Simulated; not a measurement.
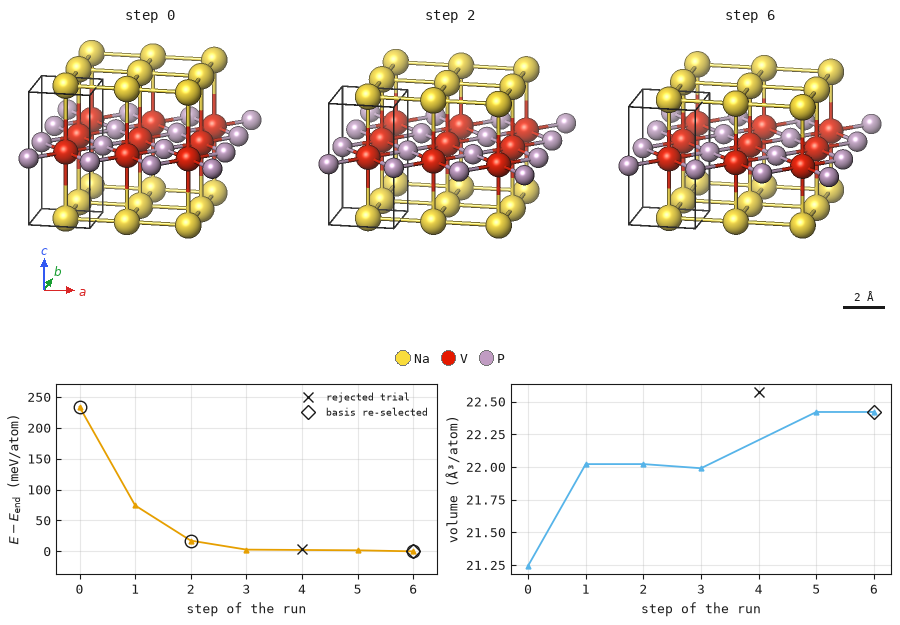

Frames of a relaxation of solid NaVP (a generated structure, set up in P4/mmm) (coarse preliminary run), marked on the history of the run. Style: ball-and-stick. Shown: the cell of the calculation, repeated 3 × 3 × 1 with one cell outlined, slightly off an axis.

Method: DFT PBE, scalar-relativistic, plane waves, PAW. Set-up: plane-wave cutoff 420 eV; k-point mesh 6 × 6 × 4; occupations gaussian; smearing width 0.1 eV; collinear spin; cell and atoms relaxed; force threshold 0.04 eV/Å; at most 70 steps.

Q: Describe the path.

A: Over 4 accepted moves (6 points after the start) the energy falls by 234 meV per atom. All forces vanish by symmetry, so only the cell relaxes. Pressure: 12.37 GPa at the start and 0.15 GPa at the end. The line search rejected the trial step at point 4 of the run, counted from 0. The SCF was repeated once at an unchanged geometry on a basis and grid sized afresh for the cell, which shifted the energy by 1.7 meV per atom at most. The atoms keep their places relative to the cell (all moves are under 0.005 Å). The drawn cell changes as follows: a = b 3.071 → 3.347 Å (+9.0 %), c 6.757 → 6.004 Å (−11.1 %); the volume changes by +5.5 %. Among the contacts that change: Na–V 3.378 → 3.002 Å, Na–Na 3.071 → 3.347 Å, P–V 2.172 → 2.367 Å. The space group stays P4/mmm (No. 123). Energy changes below include the shifts from bases selected anew. From step 0 to 2: volume +3.7 %, energy −217 meV per atom. From step 2 to 6: volume +1.8 %, energy −17.4 meV per atom.

| step | E − E(0), meV/atom | pressure, GPa | volume, Å³/atom | note |
| --- | --- | --- | --- | --- |
| 0 | 0.00 | 12.37 | 21.245 |  |
| 1 | -159.73 | 4.66 | 22.023 |  |
| 2 | -216.72 | 1.35 | 22.023 |  |
| 3 | -231.31 | 0.90 | 21.991 |  |
| 4 | -230.94 | -0.65 | 22.571 | rejected |
| 5 | -232.41 | 0.01 | 22.421 |  |
| 6 | -234.10 | 0.15 | 22.421 | same geometry, new basis |

Timing: the PBE cell relaxation behind this (3 atoms in its input) took 20 s of wall time on one thread of AMD EPYC 9R14 (Zen 4), with a peak memory of 0.44 GiB. Command: `dft run input.yaml --threads 1 --pin off --max-ram 2560MiB --backend cpu --events-out ev --progress --plain --runs-dir out`. The host was shared, so the time is rough. The program was a development build.
